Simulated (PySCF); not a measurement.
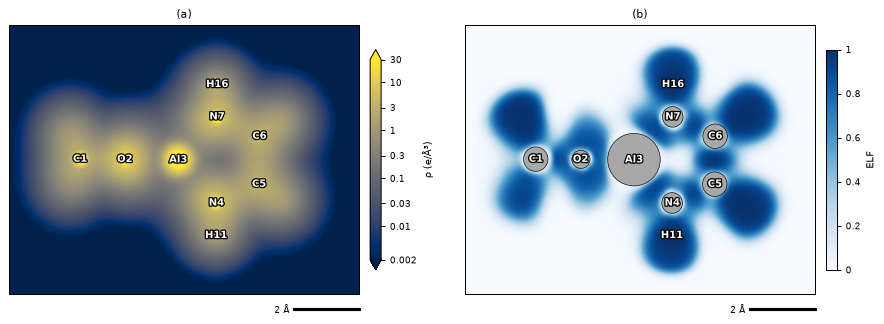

Figure. C$_{3}$H$_{9}$AlN$_{2}$O. (a) total electron density; (b) electron localisation function on the plane of atoms N4, Al3 and N7. Grey discs cover the atomic cores in the ELF map.

Geometry: GFN2-xTB.

Level of theory: PySCF 2.14.0, PBE0/pcSseg-1, SCF density, gas phase, non-relativistic.

```yaml
atoms:
  - { symbol: C, position_ang: [3.3334, 0.0242, 0.9511] }
  - { symbol: O, position_ang: [1.9925, 0.0132, 0.5753] }
  - { symbol: Al, position_ang: [0.4158, 0.0020, 0.1300] }
  - { symbol: N, position_ang: [-0.3930, -0.5785, -1.3467] }
  - { symbol: C, position_ang: [-1.7772, -0.1331, -1.2865] }
  - { symbol: C, position_ang: [-2.1966, 0.1083, 0.1789] }
  - { symbol: N, position_ang: [-1.0562, 0.5673, 0.9584] }
  - { symbol: H, position_ang: [3.5117, 0.8137, 1.6856] }
  - { symbol: H, position_ang: [3.6073, -0.9371, 1.3936] }
  - { symbol: H, position_ang: [3.9676, 0.2045, 0.0791] }
  - { symbol: H, position_ang: [-0.1294, -0.9069, -2.2624] }
  - { symbol: H, position_ang: [-1.9139, 0.8017, -1.8472] }
  - { symbol: H, position_ang: [-2.4473, -0.8841, -1.7238] }
  - { symbol: H, position_ang: [-3.0034, 0.8522, 0.1934] }
  - { symbol: H, position_ang: [-2.6011, -0.8281, 0.5874] }
  - { symbol: H, position_ang: [-1.3177, 0.8897, 1.8766] }
```

Q: What do the fields say about this system?

A: The plane passes through C, O, Al, N and H nuclei. C–O (1.39 Å): the density is about 2.1 e/Å³ at the midpoint, with its minimum of 1.7 e/Å³ about 0.5 Å from C; the ELF peaks at about 0.90 between the atoms, as expected for a polar covalent bond. C–N (1.46 Å): ρ is about 1.9 e/Å³ halfway; the ELF peaks at about 0.90 between the atoms, as expected for a shared electron pair. C–C (1.54 Å): the density is about 1.6 e/Å³ at the midpoint; the ELF peaks at about 0.95 between the atoms: a covalent bond. Al–O (1.64 Å): ρ is about 0.88 e/Å³ halfway; the ELF peaks at about 0.85 in the valence shell of O, 0.6 Å from its nucleus, and is about 0.30 at the midpoint. Al–N (1.78 Å): the density is about 0.82 e/Å³ at the midpoint; the ELF peaks at about 0.90 in the valence shell of N, 0.7 Å from its nucleus, and is about 0.65 at the midpoint. The ELF also peaks beside O2, away from the bonds: lone-pair regions.

Run time: the PBE0/pcSseg-1 NMR shielding run behind this (16 atoms in its input) took 22 s on one thread of Arm Neoverse V2, with a peak memory of 0.75 GiB. The host was shared, so the time is rough.
